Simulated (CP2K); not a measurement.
## Core excitations of boron trifluoride

Aim: the absorption lines of gas-phase boron trifluoride (F K and B K edges), atom by atom, and how they depend on functional, basis and the core-level correction.

Calculated with CP2K 2026.2; linear-response TDDFT with core-valence separation, all-electron GAPW.

### 1. Starting point

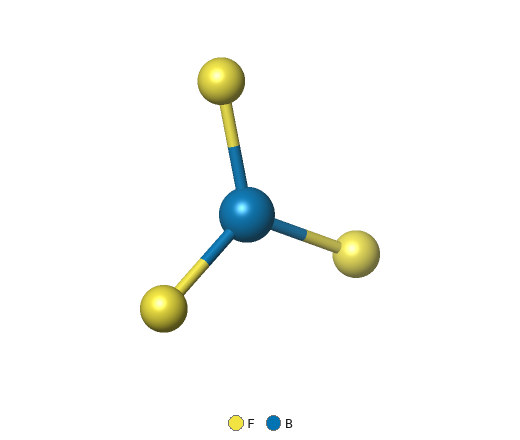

The starting structure, seen tilted (fluorine yellow, boron blue).

Bond lengths: F1–B2 1.444 Å, B2–F3 1.444 Å, B2–F4 1.444 Å. Angles: F1–B2–F3 120.0°, F1–B2–F4 120.0°, F3–B2–F4 120.0°.

### 2. Relaxing the start structure

The start structure is a rough guess, built from the bonding pattern.

run.inp

```
&GLOBAL
  PROJECT mol
  RUN_TYPE GEO_OPT
  PRINT_LEVEL LOW
  PREFERRED_DIAG_LIBRARY SCALAPACK
&END GLOBAL
&MOTION
  &GEO_OPT
    OPTIMIZER BFGS
    MAX_ITER 60
    MAX_FORCE 6.0E-4
    MAX_DR 6.0E-3
    RMS_DR 3.0E-3
  &END GEO_OPT
&END MOTION
&FORCE_EVAL
  &DFT
    BASIS_SET_FILE_NAME BASIS_MOLOPT_UZH
    POTENTIAL_FILE_NAME POTENTIAL_UZH
    CHARGE 0
    &MGRID
      CUTOFF 320
      REL_CUTOFF 40
    &END MGRID
    &SCF
      EPS_SCF 1.0E-6
      MAX_SCF 60
    &END SCF
    &XC
      &XC_FUNCTIONAL PBE
      &END XC_FUNCTIONAL
    &END XC
  &END DFT
  &SUBSYS
    &CELL
      ABC 10 10 10
      PERIODIC XYZ
    &END CELL
    &TOPOLOGY
      &CENTER_COORDINATES
      &END CENTER_COORDINATES
    &END TOPOLOGY
    &COORD
      F     1.296000   -0.634500    0.061300
      B     0.000100   -0.000000   -0.002400
      F    -1.196900   -0.806400   -0.054600
      F    -0.099100    1.440800   -0.004300
    &END COORD
    &KIND F
      BASIS_SET TZV2P-MOLOPT-PBE-GTH-q7
      POTENTIAL GTH-PBE-q7
    &END KIND
    &KIND B
      BASIS_SET TZV2P-MOLOPT-PBE-GTH-q3
      POTENTIAL GTH-PBE-q3
    &END KIND
  &END SUBSYS
&END FORCE_EVAL
```

Command:

```
OMP_NUM_THREADS=2 cp2k.psmp -i run.inp -o run.out
```

Numbers of over 12 decimals in the logs are rounded to 6 here.

Log:

```text
 [... set-up and first SCF ...]
    13 DIIS/Diag.  0.36E-06    0.3     0.00000012       -75.6945681635 -9.12E-12
  *** SCF run converged in    13 steps ***
  Electronic density on regular grids:        -24.0000028084       -0.0000028084
  Core density on regular grids:               23.9999999991       -0.0000000009
  Total charge density on r-space grids:       -0.0000028093
  Total charge density g-space grids:          -0.0000028093
  Overlap energy of the core charge distribution:               1.59871e-07
[...]
Total charge density on r-space grids:       -0.0000079927
  Total charge density g-space grids:          -0.0000079927
  Overlap energy of the core charge distribution:               2.43384e-06
  Self energy of the core charge distribution:               -199.114240
  Core Hamiltonian energy:                                     56.494189
  Hartree energy:                                              81.995975
  Exchange-correlation energy:                                -15.100189
  Total energy:                                               -75.724262
 ENERGY| Total FORCE_EVAL ( QS ) energy [hartree]            -75.724262
```

It took 64 s on 2 threads of Arm Neoverse V1, shared host; peak memory 0.58 GiB.

The optimisation converged. Bond lengths (Å): F1–B2 1.329, B2–F3 1.331, B2–F4 1.328.

### 3. F K edge, PBEh(45%), aug-cc-pVTZ

One atom of each bonding pattern is excited: F1 (bonded to B), counted 3 times.

run.inp

```
&GLOBAL
  PROJECT mol
  RUN_TYPE ENERGY
  PRINT_LEVEL LOW
  PREFERRED_DIAG_LIBRARY SCALAPACK
&END GLOBAL
&FORCE_EVAL
  &DFT
    BASIS_SET_FILE_NAME EMSL_BASIS_SETS
    POTENTIAL_FILE_NAME POTENTIAL
    AUTO_BASIS RI_XAS MEDIUM
    CHARGE 0
    &MGRID
      CUTOFF 300
      REL_CUTOFF 50
      NGRIDS 5
    &END MGRID
    &QS
      METHOD GAPW
    &END QS
    &POISSON
      PERIODIC NONE
      PSOLVER WAVELET
    &END POISSON
    &SCF
      SCF_GUESS ATOMIC
      EPS_SCF 1.0E-07
      MAX_SCF 60
    &END SCF
    &XC
      &XC_FUNCTIONAL
        &HYB_GGA_XC_PBEH
          _BETA 0.45
        &END HYB_GGA_XC_PBEH
      &END XC_FUNCTIONAL
      &HF
        FRACTION 0.45
        &MEMORY
          MAX_MEMORY 3000
        &END MEMORY
      &END HF
    &END XC
    &XAS_TDP
      &DONOR_STATES
        DEFINE_EXCITED BY_INDEX
        ATOM_LIST 1
        STATE_TYPES 1s
        N_SEARCH 4
        LOCALIZE
      &END DONOR_STATES
      TAMM_DANCOFF T
      N_EXCITED 30
      GRID F 150 200
      &KERNEL
        RI_REGION 3
        &XC_FUNCTIONAL
          &HYB_GGA_XC_PBEH
            _BETA 0.45
          &END HYB_GGA_XC_PBEH
        &END XC_FUNCTIONAL
        &EXACT_EXCHANGE
          FRACTION 0.45
        &END EXACT_EXCHANGE
      &END KERNEL
    &END XAS_TDP
    &LOCALIZE
    &END LOCALIZE
  &END DFT
  &SUBSYS
    &CELL
      ABC 11 11 11
      PERIODIC NONE
    &END CELL
    &TOPOLOGY
      &CENTER_COORDINATES
      &END CENTER_COORDINATES
    &END TOPOLOGY
    &COORD
      F     1.200889   -0.568163    0.061363
      B    -0.001309   -0.003905    0.000085
      F    -1.104021   -0.748351   -0.030688
      F    -0.095559    1.320418   -0.030760
    &END COORD
    &KIND F
      BASIS_SET aug-cc-pVTZ
      POTENTIAL ALL
    &END KIND
    &KIND B
      BASIS_SET aug-cc-pVTZ
      POTENTIAL ALL
    &END KIND
  &END SUBSYS
&END FORCE_EVAL
```

Log:

```text
[banner, memory and clock lines left out]
 [... set-up lines ...]
 [... banner ...]
 TOTAL NUMBERS AND MAXIMUM NUMBERS
  Total number of            - Atomic kinds:                                   2
                             - Atoms:                                          4
                             - Shell sets:                                    52
                             - Shells:                                        56
                             - Primitive Cartesian functions:                 88
                             - Cartesian basis functions:                    220
                             - Spherical basis functions:                    184
  Maximum angular momentum of the orbital basis functions:                     3
 SCF PARAMETERS         Density guess:                                    ATOMIC
                        max_scf:                                              60
                        max_scf_history:                                       0
                        max_diis:                                              4
                        eps_scf:                                        1.00E-07
                        eps_scf_history:                                0.00E+00
                        eps_diis:                                       1.00E-01
                        eps_eigval:                                     1.00E-05
                        level_shift [a.u.]:                             0.000000
                        Mixing method:                           DIRECT_P_MIXING
                        No outer SCF
 Extrapolation method: initial_guess
 Number of electrons:                                                         32
 Number of occupied orbitals:                                                 16
 Number of molecular orbitals:                                                16
 Number of orbital functions:                                                184
 Number of independent orbital functions:                                    184
 SCF WAVEFUNCTION OPTIMIZATION
  Step     Update method      Time    Convergence         Total energy    Change
     1 P_Mix/Diag. 0.40E+00   12.2     0.37033021      -324.7003290326 -3.25E+02
     2 P_Mix/Diag. 0.40E+00    1.8     0.21344320      -324.5149786390  1.85E-01
     3 P_Mix/Diag. 0.40E+00    1.8     0.12952182      -324.4386089351  7.64E-02
     4 P_Mix/Diag. 0.40E+00    1.8     0.07930928      -324.4072825737  3.13E-02
     5 DIIS/Diag.  0.11E-01    1.8     0.05005391      -324.3939678804  1.33E-02
     6 DIIS/Diag.  0.24E-02    1.8     0.00268015      -324.3823152602  1.17E-02
     7 DIIS/Diag.  0.79E-02    1.8     0.00403807      -324.3822615792  5.37E-05
     8 DIIS/Diag.  0.25E-03    1.8     0.00016595      -324.3823209687 -5.94E-05
     9 DIIS/Diag.  0.26E-03    1.8     0.00008415      -324.3823209634  5.35E-09
    10 DIIS/Diag.  0.22E-04    1.8     0.00000722      -324.3823210029 -3.96E-08
    11 DIIS/Diag.  0.85E-05    1.8     0.00000088      -324.3823210033 -3.29E-10
    12 DIIS/Diag.  0.58E-06    1.8     0.00000015      -324.3823210033 -2.31E-11
    13 DIIS/Diag.  0.27E-06    1.8     0.00000004      -324.3823210033 -1.53E-12
  *** SCF run converged in    13 steps ***
  Electronic density on regular grids:        -23.7307148032        8.2692851968
  Core density on regular grids:               32.0000000000        0.0000000000
  Hard and soft densities (Lebedev):         -217.5861695149     -209.3168836257
  Total Rho_soft + Rho1_hard - Rho1_soft      -32.0000006924
  Total charge density (r-space):              -0.0000006924
  Total Rho_soft + Rho0_soft (g-space):        -0.0000009061
  Overlap energy of the core charge distribution:               1.25224e-05
  Self energy of the core charge distribution:               -329.942507
  Core Hamiltonian energy:                                    -20.424073
  Hartree energy:                                              47.707321
  Exchange-correlation energy:                                 -8.463089
  Hartree-Fock Exchange energy:                               -15.386111
  GAPW| Exc from hard and soft atomic rho1:                   -11.408949
  GAPW| local Eh = 1 center integrals:                         13.535074
  Total energy:                                              -324.382321
  !===========================================================================!
  !                              XAS TDP                                      !
  !    Starting TDDFPT driven X-rays absorption spectroscopy calculations     !
  !===========================================================================!
  # Create and initialize the XAS_TDP environment
 LOCALIZE| The spread relative to a set of orbitals is computed
 LOCALIZE| Orbitals to be localized: Those with index between          1 and        4
 LOCALIZE| Spread defined by the Berry phase operator
 LOCALIZE| Optimal unitary transformation generated by Jacobi algorithm
  XAS_TDP| Reference calculation: Restricted Closed-Shell Kohn-Sham
  XAS_TDP| Tamm-Dancoff Approximation (TDA): On
  XAS_TDP| Transition Dipole Representation: VELOCITY
  XAS_TDP| EPS_PGF_XAS: 1.0E-05 (= EPS_PGF_ORB)
  XAS_TDP| EPS_FILTER: 1.0E-10
  XAS_TDP| Radial Grid(s) Info: Kind,  na,  nr
                                   F, 150, 200
  XAS_TDP| RI Region's Radius:  3.00 Ang
  XAS_TDP| XC Kernel Functional(s) used for the kernel:
 [... set-up lines ...]
  XAS_TDP| Exact Exchange Kernel: Yes
  EXACT_EXCHANGE| Scale: 0.450
  EXACT_EXCHANGE| Potential : Coulomb
  EXACT_EXCHANGE| EPS_SCREENING: 1.0E-08
  XAS_TDP| Overlap matrix occupation:  1.00
  # Localizing core orbitals for better identification
    Spread Functional     sum_in -w_i ln(|z_in|^2)    sum_in w_i(1-|z_in|^2)
                          sum_in w_i(1-|z_in|^2)/n
    Initial Spread (Berry) :                 0.2772396035        0.2768274860
                                             0.0692068715
    Localization by iterative Jacobi rotation
    Localization  for spin   1 converged in      2 iterations
    Spread Functional     sum_in -w_i ln(|z_in|^2)    sum_in w_i(1-|z_in|^2)
                          sum_in w_i(1-|z_in|^2)/n
    Total Spread (Berry) :                   0.2716640158        0.2712593858
                                             0.0678148465
  # Diagonalize localized MOs wrt the KS matrix in the subspace of each excited
    atom for better donor state identification.
  # Assign the relevant subset of the    4  lowest energy MOs to excited atoms
                    Associated    Associated        Distance to   MO spread (Ang^2)
  Spin  MO index    atom index     atom kind    MO center (Ang)   -w_i ln(|z_ij|^2)
     1         2             1             F          8.672E-05           1.172E-02
  # Integrating the xc kernel on the atomic grids ...
      Excited atom, natoms in RI_REGION:
                 1                    4
  # Computing the RI 3-center Coulomb integrals ...
  # Computing the RI 3-center Exchange integrals for batch    1(/   1) of 1 atoms of kind: F
  # Start of calculations for donor state of type 1s for atom   1 of kind F
    The following localized MO(s) have been associated with the donor state(s)
    based on the overlap with the components of a minimal STO basis:
                                             Spin   MO index     overlap(sum)
                                                1          2          0.99898
    The next best overlap for spin 1 is 0.00000 for MO with index    1
    Mulliken population analysis retricted to the associated MO(s) yields:
                                                  Spin  MO index     charge
                                                     1         2      0.999
    Calculations done:
    First singlet XAS excitation energy (eV):                683.001821
  !===========================================================================!
  !     End of TDDFPT driven X-rays absorption spectroscopy calculations      !
  !===========================================================================!
 ENERGY| Total FORCE_EVAL ( QS ) energy [hartree]           -324.382321
```

It took 41 s on 2 threads; peak memory 2 GiB; 73 s of CPU time.

184 basis functions. The leading line of an atom is its first one with 35 % of the strongest within 2.5 eV of its lowest line over the strength cut. The first lines with a strength over 0.0015, states within 0.01 eV together:

```tsv
atom	energy (eV)	states	strength, one atom
F1 (bonded to B), 3 alike	683.00	1	0.0182
	683.71	1	0.0039
	685.63	1	0.0043
	685.67	1	0.0034
	686.85	1	0.0088
	688.03	1	0.0054
	688.19	1	0.0041
```

On this uncorrected scale the thresholds (GW2X ionisation energy less its shift, from the run below) lie at F1 686.5 eV; lines above them are discretised continuum.

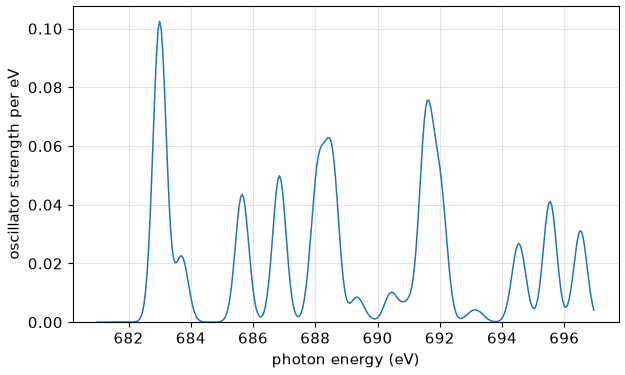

The F K spectrum of all atoms, Gaussian full width 0.5 eV.

### 4. GW2X correction, F K edge

Changed: GW2X switched on. The orbitals of the earlier run with this functional and basis are copied in, so most of the SCF is skipped.

run.inp: that of step 3 with these lines changed.

```diff
@@ -25,3 +25,3 @@
     &SCF
-      SCF_GUESS ATOMIC
+      SCF_GUESS RESTART
       EPS_SCF 1.0E-07
@@ -64,2 +64,4 @@
       &END KERNEL
+      &GW2X
+      &END GW2X
     &END XAS_TDP
```

Log:

```text
 [... SCF ...]
 Total energy:                                              -324.382321
 [...]
  # Start of calculations for donor state of type 1s for atom   1 of kind F
    The following localized MO(s) have been associated with the donor state(s)
    based on the overlap with the components of a minimal STO basis:
                                             Spin   MO index     overlap(sum)
                                                1          2          0.99898
    The next best overlap for spin 1 is 0.00000 for MO with index    1
    Mulliken population analysis retricted to the associated MO(s) yields:
                                                  Spin  MO index     charge
                                                     1         2      0.999
    - GW2X correction for donor MO with spin  1 and MO index    2:
                             iteration                convergence (eV)
                                     1                       20.960841
                                     2                        4.476657
                                     3                        0.075606
                                     4                        0.000019
      Final GW2X shift for this donor MO (eV):   4.763887
    Calculations done:
    First singlet XAS excitation energy (eV):                687.765709
    Ionization potentials for XPS (GW2X):                    691.261596
  !===========================================================================!
  !     End of TDDFPT driven X-rays absorption spectroscopy calculations      !
  !===========================================================================!
 ENERGY| Total FORCE_EVAL ( QS ) energy [hartree]           -323.315531
```

The job ended after 20 s (2 threads; peak memory 2 GiB).

The closing ENERGY line (-323.316 Ha) differs from the SCF total energy (-324.382 Ha); it is printed after the GW2X step and isn't used here.

Against PBEh(45%) in aug-cc-pVTZ, the leading line moves by +4.77 eV, to 687.77 eV.

```tsv
atom	GW2X shift (eV)	core ionisation energy (eV)	leading line (eV)	term value (eV)
F1	4.76	691.26	687.77	3.49
```

### 5. B K edge, PBEh(45%), aug-cc-pVTZ

One atom of each bonding pattern is excited: B2 (bonded to 3 F).

run.inp: that of step 4 with these lines changed.

```diff
@@ -45,3 +45,3 @@
         DEFINE_EXCITED BY_INDEX
-        ATOM_LIST 1
+        ATOM_LIST 2
         STATE_TYPES 1s
@@ -52,3 +52,3 @@
       N_EXCITED 30
-      GRID F 150 200
+      GRID B 150 200
       &KERNEL
@@ -64,4 +64,2 @@
       &END KERNEL
-      &GW2X
-      &END GW2X
     &END XAS_TDP
```

Log:

```text
 [... SCF ...]
 Total energy:                                              -324.382321
 [...]
  # Start of calculations for donor state of type 1s for atom   2 of kind B
    The following localized MO(s) have been associated with the donor state(s)
    based on the overlap with the components of a minimal STO basis:
                                             Spin   MO index     overlap(sum)
                                                1          4          1.01209
    The next best overlap for spin 1 is 0.00000 for MO with index    1
    Mulliken population analysis retricted to the associated MO(s) yields:
                                                  Spin  MO index     charge
                                                     1         4      1.014
    Calculations done:
    First singlet XAS excitation energy (eV):                189.909550
  !===========================================================================!
  !     End of TDDFPT driven X-rays absorption spectroscopy calculations      !
  !===========================================================================!
 ENERGY| Total FORCE_EVAL ( QS ) energy [hartree]           -324.382321
```

Run time: 20 s. Hardware: 2 threads; peak memory 1.9 GiB.

184 basis functions. The leading line of an atom is its first one with 35 % of the strongest within 2.5 eV of its lowest line over the strength cut. The first lines with a strength over 0.0015, states within 0.01 eV together:

```tsv
atom	energy (eV)	states	strength, one atom
B2 (bonded to 3 F)	189.91	1	0.1017
	194.61	1	0.0042
	194.73	2	0.0020
	196.96	1	0.0113
	196.97	1	0.0101
	197.81	1	0.0075
	197.86	1	0.0066
```

On this uncorrected scale the thresholds (GW2X ionisation energy less its shift, from the run below) lie at B2 195.5 eV; lines above them are discretised continuum.

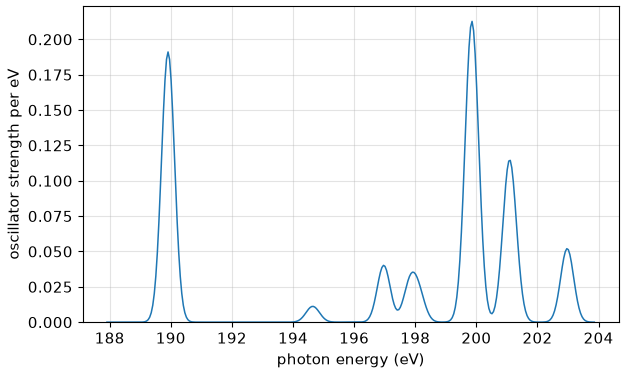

The B K spectrum of all atoms, Gaussian full width 0.5 eV.

### 6. GW2X correction, B K edge

Changed: GW2X switched on. The orbitals of the earlier run with this functional and basis are copied in, so most of the SCF is skipped.

run.inp: that of step 5 with these lines changed.

```diff
@@ -64,2 +64,4 @@
       &END KERNEL
+      &GW2X
+      &END GW2X
     &END XAS_TDP
```

Log:

```text
 [... SCF ...]
 Total energy:                                              -324.382321
 [...]
  # Start of calculations for donor state of type 1s for atom   2 of kind B
    The following localized MO(s) have been associated with the donor state(s)
    based on the overlap with the components of a minimal STO basis:
                                             Spin   MO index     overlap(sum)
                                                1          4          1.01209
[...]
3                        0.005124
      Final GW2X shift for this donor MO (eV):   7.881493
    Calculations done:
    First singlet XAS excitation energy (eV):                197.791043
    Ionization potentials for XPS (GW2X):                    203.376072
  !===========================================================================!
  !     End of TDDFPT driven X-rays absorption spectroscopy calculations      !
  !===========================================================================!
 ENERGY| Total FORCE_EVAL ( QS ) energy [hartree]           -323.315531
```

It took 22 s on 2 threads; peak memory 2 GiB; 38 s of CPU time.

The closing ENERGY line (-323.316 Ha) differs from the SCF total energy (-324.382 Ha); it is printed after the GW2X step and isn't used here.

Against PBEh(45%) in aug-cc-pVTZ, the leading line moves by +7.88 eV, to 197.79 eV.

```tsv
atom	GW2X shift (eV)	core ionisation energy (eV)	leading line (eV)	term value (eV)
B2	7.88	203.38	197.79	5.59
```

(Part 1 of 2 ends here.)

[Banner, clock and machine lines of the logs are left out without a mark of their own.]

[Logs are printed without paths, hosts, clocks, repeated set-up lines and the standing remarks that a program may print on its own settings, such as how far it seeks lower states.]

[Hosts, paths, dates, database ids (printed as entryN), source tags and the programs' standing remarks are cut or masked in the printed files.]
